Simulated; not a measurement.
Geometry relaxation, with input and output: C2F6O (charge −1) (part 1 of 2)

C2F6O, charge −1, multiplicity 2, computed with wB97X-V/def2-SVP, UKS.

The geometry comes from this level: PBE0-D4/def2-TZVP. Figures and captions count atoms from 1; the log counts them from 0 in places.

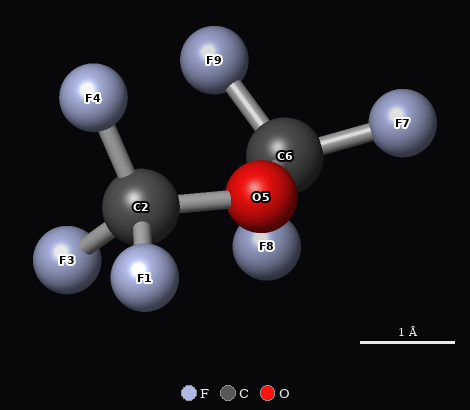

*The structure as given in the input (ball-and-stick view, seen at a tilt; atoms are numbered from 1 in the order of the input).*

Bond lengths as drawn: C–F 1.32 to 1.33 Å and C–O 1.37 Å.

## Summary

- outcome: converged
- total energy: −749.686185 hartree
- basis functions: 126
- largest force: 0.009 eV/Å
- ⟨S²⟩: 0.752
- SCF solution under orbital rotations: stable
- hardware: 8 threads of Arm Neoverse V2, 24 GiB of memory available, shared host
- wall time: 2.8 min (CPU time 20 min)
- peak memory: 0.73 GiB

## The input
```yaml
crystal:
  periodic: [false, false, false]
  atoms:
    - {symbol: F, position_ang: [2.076690, -0.384510, -0.999750]}
    - {symbol: C, position_ang: [0.777760, -0.429490, -0.791080]}
    - {symbol: F, position_ang: [0.159870, 0.303300, -1.706270]}
    - {symbol: F, position_ang: [0.367380, -1.682330, -0.915040]}
    - {symbol: O, position_ang: [0.570650, 0.041580, 0.479900]}
    - {symbol: C, position_ang: [-0.682950, 0.436400, 0.870810]}
    - {symbol: F, position_ang: [-0.666110, 0.487120, 2.186080]}
    - {symbol: F, position_ang: [-0.980110, 1.637760, 0.399820]}
    - {symbol: F, position_ang: [-1.623170, -0.409820, 0.475530]}
basis:
  gaussian: {orbitals: def2-SVP}
total_charge: -1
magnetization: {spin_polarized: true, initial_magnetization: 1}
hamiltonian: {xc: {name: wB97X-V}}
relax: {}
```

Launch command:
```bash
dft run input.yaml --threads 8 --pin off --max-ram 17400MiB --events-out events.jsonl --progress --plain --runs-dir runs
```

## Output
```
The last accepted step is kept in runs//last_step.txt (removed where the run ends without a failure and the disk answers)
Functional definition: wB97X-V
  name "wB97X-V"
  parameter omega = 0.3/bohr
  parameter cx = 0.167
  parameter cx1 = 0.603
  parameter cx2 = 1.194
  parameter css0 = 0.556
  parameter css1 = -0.257
  parameter cos0 = 1.219
  parameter cos1 = -1.850
  parameter b = 6.0
  parameter c = 0.01
  exchange = spin_sum(e_x_unif_sr(omega)*poly(b97_u_x, 1 - cx, cx1, cx2)) + cx*exact_x_sr(omega) + exact_x_lr(omega)
  correlation = spin_sum(e_c_pw_same_spin*poly(b97_u_same, css0, css1))
      + integral(e_c_pw_opposite_spin*poly(b97_u_opposite, cos0, cos1)) + vv10(b, c)
1328 factors; integrals over basis functions are off by at most 2.9e-4 eV
302 factors; integrals over basis functions are off by at most 3.5e-7 eV
mean field evaluation 1: about -20387.5195 eV, gradient 4.1e1 eV
mean field evaluation 2: about -20388.9666 eV, gradient 3.9e1 eV
mean field evaluation 4: about -20393.4209 eV, gradient 1.2e0 eV
mean field evaluation 8: about -20393.5622 eV, gradient 5.4e-1 eV
mean field evaluation 16: about -20393.8756 eV, gradient 1.5e-3 eV
mean field evaluation 32: about -20393.6369 eV, gradient 3.8e0 eV
mean field -20393.87557096 eV, -749.4611037673 hartree, gradient 1.6e-5 eV, S^2 0.753407; 6 other end points of the search recorded, 0 dependent functions left out
the calculation of the forces begins
reference -20393.87557059 eV, -749.4611037538 hartree; 38, 37 occupied and 88, 89 virtual orbitals, 1328 factors
relax step   1: F+E_penalty+E_count = -20393.87557096 eV  Δ(F+E_penalty+E_count) = +0.000e0 eV  max|allowed force component| = 5.045e0 eV/Å  Δτ_max = 0.0000 Å  (183 SCF iters, accepted)
these checks for a lower state are left out or cut short: starts, cluster_reference, orbital_swaps, neighbouring_geometries, increment
1328 factors; integrals over basis functions are off by at most 2.0e-4 eV
302 factors; integrals over basis functions are off by at most 3.8e-7 eV
mean field -20396.23885379 eV, -749.5479528095 hartree, gradient 1.9e-5 eV, S^2 0.755502; 0 other end points of the search recorded, 0 dependent functions left out
[... from here on the field's lines of each further geometry are left out, up to the last ...]
relax step   2: F+E_penalty+E_count = -20396.23885379 eV  Δ(F+E_penalty+E_count) = -2.363e0 eV  max|allowed force component| = 2.245e0 eV/Å  Δτ_max = 0.1903 Å  (45 SCF iters, accepted)
relax step   3: F+E_penalty+E_count = -20397.13092671 eV  Δ(F+E_penalty+E_count) = -8.921e-1 eV  max|allowed force component| = 1.006e0 eV/Å  Δτ_max = 0.1953 Å  (43 SCF iters, accepted)
relax step   4: F+E_penalty+E_count = -20397.27370702 eV  Δ(F+E_penalty+E_count) = -1.428e-1 eV  max|allowed force component| = 1.293e0 eV/Å  Δτ_max = 0.0669 Å  (38 SCF iters, accepted)
relax step   5: F+E_penalty+E_count = -20397.33448796 eV  Δ(F+E_penalty+E_count) = -6.078e-2 eV  max|allowed force component| = 6.881e-1 eV/Å  Δτ_max = 0.1999 Å  (41 SCF iters, accepted)
relax step   6: F+E_penalty+E_count = -20397.41447944 eV  Δ(F+E_penalty+E_count) = -7.999e-2 eV  max|allowed force component| = 5.143e-1 eV/Å  Δτ_max = 0.1161 Å  (36 SCF iters, accepted)
relax step   7: F+E_penalty+E_count = -20397.43484572 eV  Δ(F+E_penalty+E_count) = -2.037e-2 eV  max|allowed force component| = 1.479e-1 eV/Å  Δτ_max = 0.0468 Å  (36 SCF iters, accepted)
relax step   8: F+E_penalty+E_count = -20397.41805604 eV  Δ(F+E_penalty+E_count) = +1.679e-2 eV  max|allowed force component| = 5.777e-1 eV/Å  Δτ_max = 0.0409 Å  (37 SCF iters, rejected (line search))
relax step   9: F+E_penalty+E_count = -20397.43902494 eV  Δ(F+E_penalty+E_count) = -4.179e-3 eV  max|allowed force component| = 3.928e-1 eV/Å  Δτ_max = 0.0180 Å  (38 SCF iters, accepted)
relax step  10: F+E_penalty+E_count = -20397.58073006 eV  Δ(F+E_penalty+E_count) = -1.417e-1 eV  max|allowed force component| = 4.113e0 eV/Å  Δτ_max = 0.0993 Å  (37 SCF iters, accepted)
relax step  11: F+E_penalty+E_count = -20398.58596022 eV  Δ(F+E_penalty+E_count) = -1.005e0 eV  max|allowed force component| = 5.358e0 eV/Å  Δτ_max = 0.1456 Å  (40 SCF iters, accepted)
relax step  12: F+E_penalty+E_count = -20399.11519886 eV  Δ(F+E_penalty+E_count) = -5.292e-1 eV  max|allowed force component| = 4.230e0 eV/Å  Δτ_max = 0.1943 Å  (39 SCF iters, accepted)
relax step  13: F+E_penalty+E_count = -20399.59520329 eV  Δ(F+E_penalty+E_count) = -4.800e-1 eV  max|allowed force component| = 2.346e0 eV/Å  Δτ_max = 0.1949 Å  (38 SCF iters, accepted)
relax step  14: F+E_penalty+E_count = -20399.89307639 eV  Δ(F+E_penalty+E_count) = -2.979e-1 eV  max|allowed force component| = 1.065e0 eV/Å  Δτ_max = 0.2000 Å  (40 SCF iters, accepted)
relax step  15: F+E_penalty+E_count = -20399.93739336 eV  Δ(F+E_penalty+E_count) = -4.432e-2 eV  max|allowed force component| = 6.615e-1 eV/Å  Δτ_max = 0.1601 Å  (39 SCF iters, accepted)
relax step  16: F+E_penalty+E_count = -20399.95446150 eV  Δ(F+E_penalty+E_count) = -1.707e-2 eV  max|allowed force component| = 1.935e-1 eV/Å  Δτ_max = 0.0887 Å  (34 SCF iters, accepted)
relax step  17: F+E_penalty+E_count = -20399.95990106 eV  Δ(F+E_penalty+E_count) = -5.440e-3 eV  max|allowed force component| = 4.740e-1 eV/Å  Δτ_max = 0.0962 Å  (35 SCF iters, accepted)
relax step  18: F+E_penalty+E_count = -20399.96631845 eV  Δ(F+E_penalty+E_count) = -6.417e-3 eV  max|allowed force component| = 3.298e-1 eV/Å  Δτ_max = 0.0679 Å  (34 SCF iters, accepted)
relax step  19: F+E_penalty+E_count = -20399.96230940 eV  Δ(F+E_penalty+E_count) = +4.009e-3 eV  max|allowed force component| = 1.048e0 eV/Å  Δτ_max = 0.1951 Å  (40 SCF iters, rejected (line search))
relax step  20: F+E_penalty+E_count = -20399.97314125 eV  Δ(F+E_penalty+E_count) = -6.823e-3 eV  max|allowed force component| = 1.241e-1 eV/Å  Δτ_max = 0.0943 Å  (34 SCF iters, accepted)
relax step  21: F+E_penalty+E_count = -20399.97984339 eV  Δ(F+E_penalty+E_count) = -6.702e-3 eV  max|allowed force component| = 3.438e-1 eV/Å  Δτ_max = 0.0983 Å  (34 SCF iters, accepted)
relax step  22: F+E_penalty+E_count = -20399.98755240 eV  Δ(F+E_penalty+E_count) = -7.709e-3 eV  max|allowed force component| = 1.141e-1 eV/Å  Δτ_max = 0.1500 Å  (33 SCF iters, accepted)
relax step  23: F+E_penalty+E_count = -20399.99464161 eV  Δ(F+E_penalty+E_count) = -7.089e-3 eV  max|allowed force component| = 4.242e-1 eV/Å  Δτ_max = 0.1573 Å  (38 SCF iters, accepted)
relax step  24: F+E_penalty+E_count = -20399.99809641 eV  Δ(F+E_penalty+E_count) = -3.455e-3 eV  max|allowed force component| = 2.297e-1 eV/Å  Δτ_max = 0.0819 Å  (34 SCF iters, accepted)
relax step  25: F+E_penalty+E_count = -20399.97210883 eV  Δ(F+E_penalty+E_count) = +2.599e-2 eV  max|allowed force component| = 7.011e-1 eV/Å  Δτ_max = 0.1577 Å  (40 SCF iters, rejected (line search))
relax step  26: F+E_penalty+E_count = -20399.99972466 eV  Δ(F+E_penalty+E_count) = -1.628e-3 eV  max|allowed force component| = 1.233e-2 eV/Å  Δτ_max = 0.0311 Å  (34 SCF iters, accepted)
relax step  27: F+E_penalty+E_count = -20399.99990736 eV  Δ(F+E_penalty+E_count) = -1.827e-4 eV  max|allowed force component| = 2.050e-2 eV/Å  Δτ_max = 0.0228 Å  (34 SCF iters, accepted)
relax step  28: F+E_penalty+E_count = -20400.00004529 eV  Δ(F+E_penalty+E_count) = -1.379e-4 eV  max|allowed force component| = 5.158e-2 eV/Å  Δτ_max = 0.0281 Å  (33 SCF iters, accepted)
relax step  29: F+E_penalty+E_count = -20400.00013097 eV  Δ(F+E_penalty+E_count) = -8.568e-5 eV  max|allowed force component| = 4.740e-2 eV/Å  Δτ_max = 0.0147 Å  (35 SCF iters, accepted)
relax step  30: F+E_penalty+E_count = -20400.00024192 eV  Δ(F+E_penalty+E_count) = -1.109e-4 eV  max|allowed force component| = 2.851e-2 eV/Å  Δτ_max = 0.0290 Å  (34 SCF iters, accepted)
relax step  31: F+E_penalty+E_count = -20400.00029681 eV  Δ(F+E_penalty+E_count) = -5.489e-5 eV  max|allowed force component| = 2.292e-2 eV/Å  Δτ_max = 0.0200 Å  (34 SCF iters, accepted)
relax step  32: F+E_penalty+E_count = -20400.00032620 eV  Δ(F+E_penalty+E_count) = -2.940e-5 eV  max|allowed force component| = 2.057e-2 eV/Å  Δτ_max = 0.0137 Å  (34 SCF iters, accepted)
relax step  33: F+E_penalty+E_count = -20400.00034240 eV  Δ(F+E_penalty+E_count) = -1.619e-5 eV  max|allowed force component| = 1.308e-2 eV/Å  Δτ_max = 0.0071 Å  (28 SCF iters, accepted)
the calculation of the forces begins
reference -20400.00034891 eV, -749.6861852056 hartree; 38, 37 occupied and 88, 89 virtual orbitals, 1328 factors
relax step  34: F+E_penalty+E_count = -20400.00034968 eV  Δ(F+E_penalty+E_count) = -7.279e-6 eV  max|allowed force component| = 8.469e-3 eV/Å  Δτ_max = 0.0036 Å  (27 SCF iters, accepted)
1328 factors; integrals over basis functions are off by at most 5.9e-4 eV
302 factors; integrals over basis functions are off by at most 4.0e-7 eV
mean field evaluation 288: about -20399.9467 eV, gradient 1.6e-1 eV
```

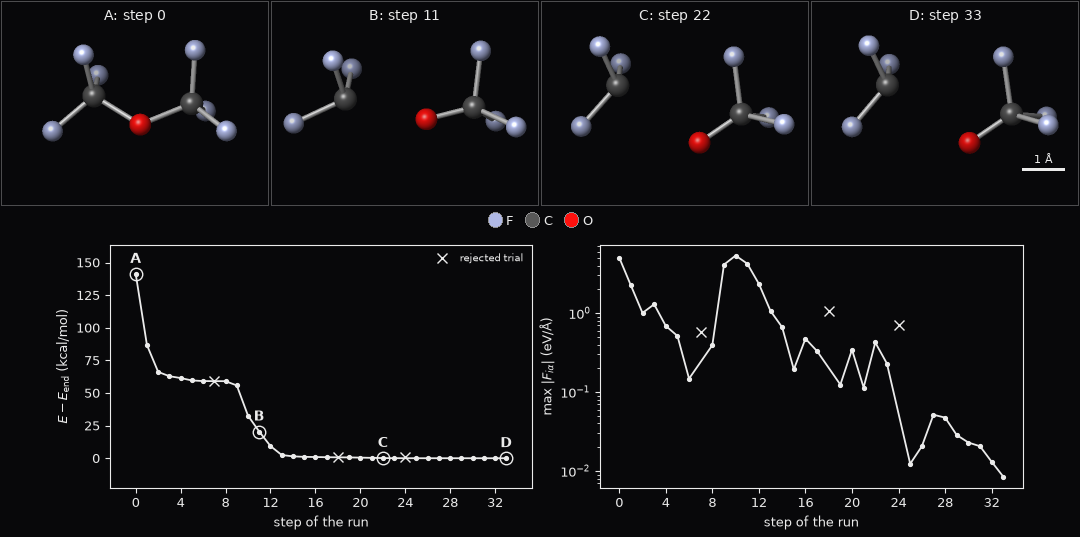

*Frames of the relaxation (ball-and-stick view, seen at an oblique angle) above the curves, on which the letters mark them (the first geometry is step 0 here and step 1 in the log).*

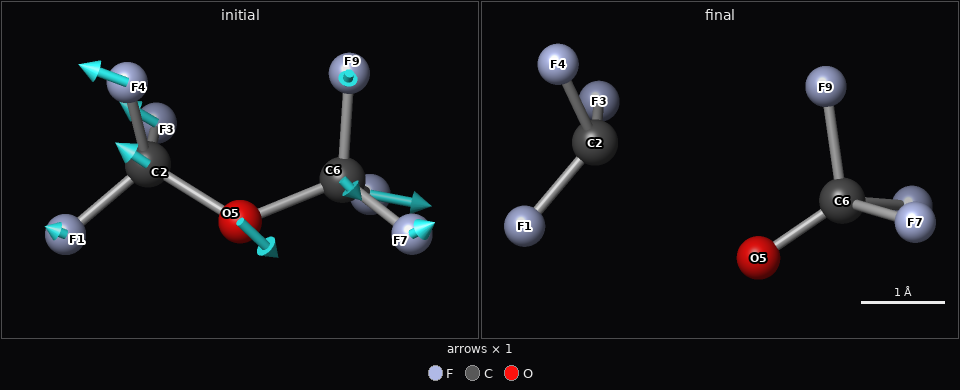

*Before (left) and after (right) the relaxation, at one scale (ball-and-stick view, seen at an oblique angle). The teal arrows give the displacements, at true length.*

The energy falls by 141.2 kcal/mol in 33 geometry steps. Largest force component: 5 eV/Å at the start, 0.0085 eV/Å at the end. The line search rejected the trial steps at points 7, 18, 24 (counted from 0) and went back. F8 moves most after the best rigid fit: 0.77 Å. By element the largest moves are F 0.77 Å, O 0.75 Å, C 0.49 Å. Among the contacts that change: C2–O5 1.371 → 2.436 Å, O5–C6 1.371 → 1.234 Å, C6–F7 1.316 → 1.404 Å, C6–F9 1.325 → 1.408 Å. Bonds break: C2–O5 (1.37 → 2.44 Å). Among the angles that change: O5–C6–F7 106.5° → 116.3°, F7–C6–F8 108.9° → 101.9°, F8–C6–F9 108.3° → 101.9°. (Atoms are counted from 1 in the order of the input.)

```
mean field -20400.00034968 eV, -749.6861852337 hartree, gradient 1.7e-5 eV, S^2 0.752159; 1 other end points of the search recorded, 0 dependent functions left out
the calculation of the forces begins
reference -20400.00034891 eV, -749.6861852056 hartree; 38, 37 occupied and 88, 89 virtual orbitals, 1328 factors
Total energy: -20400.00034891 eV, -749.6861852056 hartree
Atom 0 at     2.207812    -0.606543    -1.119204 Å, force     0.001107    -0.000212    -0.000821 eV/Å
Atom 1 at     0.888621    -0.773674    -1.110126 Å, force    -0.000789    -0.001154     0.003089 eV/Å
Atom 2 at     0.344205    -0.017305    -2.051983 Å, force    -0.000368     0.000980    -0.002149 eV/Å
Atom 3 at     0.624945    -2.061161    -1.388326 Å, force     0.000370    -0.000049    -0.000698 eV/Å
Atom 4 at     0.502798     0.705277     0.786079 Å, force     0.004361     0.000386    -0.000832 eV/Å
Atom 5 at    -0.690499     0.693872     1.102097 Å, force    -0.008469     0.000799     0.003648 eV/Å
Atom 6 at    -0.982906     0.289659     2.414803 Å, force     0.001039     0.000843    -0.003139 eV/Å
Atom 7 at    -1.367837     1.920384     1.019721 Å, force     0.001637    -0.002534     0.000029 eV/Å
Atom 8 at    -1.527130    -0.150500     0.346939 Å, force     0.001113     0.000940     0.000872 eV/Å
Dipole moment:     0.229163    -0.436763    -0.650969 e Å
```

## Trajectory as extended XYZ (Å, eV, eV/Å), 34 frames, from step=1 to step=34
```
9
Properties=species:S:1:pos:R:3:forces:R:3 step=1 energy=-20393.87557
F     2.0767   -0.3845   -0.9998    4.5215   0.5198  -3.2504
C     0.7778   -0.4295   -0.7911    0.8026  -3.7445   3.7946
F     0.1599    0.3033   -1.7063   -1.1668   3.0828  -2.8445
F     0.3674   -1.6823   -0.9150   -0.8293  -2.2081  -0.7277
O     0.5706    0.0416    0.4799   -0.7148  -0.0512  -0.5993
C    -0.6829    0.4364    0.8708    3.5481   4.0624  -0.1413
F    -0.6661    0.4871    2.1861   -2.3903  -0.3655   5.0451
F    -0.9801    1.6378    0.3998   -1.0420   2.0720  -0.8457
F    -1.6232   -0.4098    0.4755   -2.7291  -3.3677  -0.4308
9
Properties=species:S:1:pos:R:3:forces:R:3 step=2 energy=-20396.23885
F     2.1704   -0.4300   -1.1590    1.9090  -0.0499  -2.1366
C     0.8420   -0.4891   -0.8059    1.5864  -1.1405   0.2334
F     0.2246    0.3210   -1.7358   -0.1522  -0.4558   0.0953
F     0.3901   -1.7466   -0.9877   -0.7172  -0.3547  -1.0791
O     0.5684    0.0414    0.4780   -0.0633  -0.0040  -0.0519
C    -0.6918    0.5001    0.9322    0.4014   1.2856   1.4357
F    -0.8107    0.5288    2.3025   -1.7831   0.0585   2.2447
F    -1.0532    1.6983    0.4302   -1.2105   0.2142  -0.5426
F    -1.6398   -0.4240    0.5455    0.0295   0.4466  -0.1989
9
Properties=species:S:1:pos:R:3:forces:R:3 step=3 energy=-20397.13093
F     2.2598   -0.4682   -1.3283   -0.3010  -0.4759  -0.3024
C     0.9311   -0.5418   -0.8201   -0.3446   0.4347  -1.0037
F     0.2500    0.2802   -1.7154    0.4357  -0.4687   0.2416
F     0.3888   -1.7730   -1.0714    0.5769   0.2453  -0.0554
O     0.5874    0.0428    0.4940    0.6931   0.0510   0.5831
C    -0.6952    0.5591    1.0185   -1.0056  -0.5334  -0.1333
F    -0.9653    0.5623    2.4171   -0.3885   0.4257  -0.2760
F    -1.1378    1.7185    0.4416    0.0633  -0.1987   0.5936
F    -1.6188   -0.3799    0.5640    0.2706   0.5199   0.3524
9
Properties=species:S:1:pos:R:3:forces:R:3 step=4 energy=-20397.27371
F     2.2692   -0.4982   -1.3874   -0.3317  -0.3723   0.0043
C     0.9496   -0.5348   -0.8423   -0.0209   0.3227  -1.2926
F     0.2673    0.2623   -1.7509    0.3059  -0.3835   0.5475
F     0.4384   -1.7801   -1.0796    0.4263   0.3647   0.2032
O     0.6035    0.0440    0.5075    0.0892   0.0073   0.0764
C    -0.7133    0.5521    1.0410   -1.2444  -0.4157   0.2263
F    -1.0243    0.5887    2.4346   -0.0834   0.3423  -0.3526
F    -1.1381    1.7292    0.4912    0.3023  -0.3117   0.4095
F    -1.6524   -0.3631    0.5859    0.5566   0.4463   0.1779
9
Properties=species:S:1:pos:R:3:forces:R:3 step=5 energy=-20397.33449
F     2.3028   -0.6336   -1.5306   -0.5574   0.0549   0.3726
C     1.0224   -0.4976   -0.9375   -0.4972   0.3536   0.6881
F     0.3556    0.3230   -1.7790    0.1912  -0.0031  -0.2407
F     0.4435   -1.7114   -1.0824    0.2715  -0.0264  -0.0572
O     0.6320    0.0463    0.5314   -0.0933  -0.0064  -0.0733
C    -0.7913    0.5144    1.1317    0.6229  -0.3453  -0.5849
F    -1.1708    0.7156    2.4828    0.2786  -0.0751  -0.6096
F    -1.1344    1.6612    0.5018   -0.0128   0.0455   0.2752
F    -1.6598   -0.4181    0.6817   -0.2034   0.0023   0.2298
9
Properties=species:S:1:pos:R:3:forces:R:3 step=6 energy=-20397.41448
F     2.2834   -0.5564   -1.4461   -0.2509  -0.0866   0.1030
C     0.9762   -0.5094   -0.8913    0.1343   0.1592  -0.5143
F     0.3004    0.2691   -1.7879    0.1315  -0.1890   0.2274
F     0.4814   -1.7614   -1.0733    0.1202   0.2096   0.1475
O     0.6033    0.0441    0.5075   -0.1371  -0.0066  -0.1047
C    -0.7547    0.5255    1.0775   -0.4640  -0.1867   0.2286
F    -1.0845    0.6435    2.4545    0.0534   0.0720  -0.2722
F    -1.1231    1.7148    0.5337    0.1831  -0.1875   0.1080
F    -1.6824   -0.3698    0.6253    0.2295   0.2157   0.0767
9
Properties=species:S:1:pos:R:3:forces:R:3 step=7 energy=-20397.43485
F     2.2795   -0.5516   -1.4603   -0.0702  -0.0515  -0.0144
C     0.9816   -0.4925   -0.9087    0.1188   0.0443   0.0270
F     0.2918    0.2512   -1.8096    0.0073  -0.0527   0.0319
F     0.5051   -1.7542   -1.0336    0.0422   0.0231  -0.0541
O     0.5965    0.0440    0.5022   -0.1479   0.0080  -0.0555
C    -0.7694    0.5080    1.0867    0.0809  -0.0435   0.0889
F    -1.0983    0.6369    2.4534   -0.0190   0.0409  -0.0832
F    -1.0800    1.7126    0.5508   -0.0431  -0.0259   0.0574
F    -1.7068   -0.3543    0.6191    0.0309   0.0573   0.0021
9
Properties=species:S:1:pos:R:3:forces:R:3 step=8 energy=-20397.41806 accepted=F
F     2.2812   -0.5734   -1.4949    0.1101   0.1321   0.1771
C     1.0012   -0.4879   -0.9060   -0.3111  -0.2564  -0.5487
F     0.3010    0.2442   -1.8086    0.0149   0.1525   0.0057
F     0.5217   -1.7503   -1.0417   -0.0032  -0.0593   0.1880
O     0.5820    0.0455    0.4947    0.0884   0.1525   0.5777
C    -0.7660    0.5061    1.1035   -0.3307   0.0673  -0.4305
F    -1.1275    0.6513    2.4580    0.2850  -0.1291  -0.0170
F    -1.0882    1.7111    0.5698    0.1556   0.0736  -0.0036
F    -1.7056   -0.3467    0.6251   -0.0091  -0.1333   0.0514
```
